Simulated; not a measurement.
# States layer by layer in Cl/Ag(111)

The density of states of Cl/Ag(111), projected onto the atoms of each layer (PBE, 6 × 6 k-points in the plane). Symbols along the top name the layers, the dashed line is the Fermi level. The brightest or darkest 1 % of values share one colour.

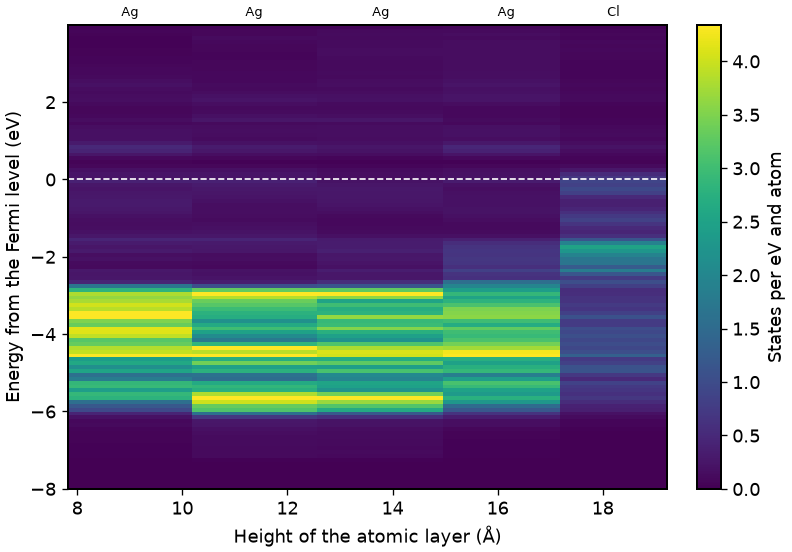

Within 1 eV of the Fermi level the Cl layer at 18.2 Å has the most states, 0.44 per eV and atom, and the Ag layer at 13.8 Å the fewest, 0.18. There is one Cl atom to 14.5 Å² of surface. Cl sits on the upper face alone, in fcc hollows; whether it would rather sit elsewhere isn't told here. The lower face is bare.

Unless a measurement is named, the values are calculated.

Cost of the run (relaxation of atoms and DOS, PBE, Ag8Cl, 18 atoms, k-mesh 6×6×1, cutoff 420 eV): 5.8 min of wall time on 4 threads of Arm Neoverse V1, shared host.
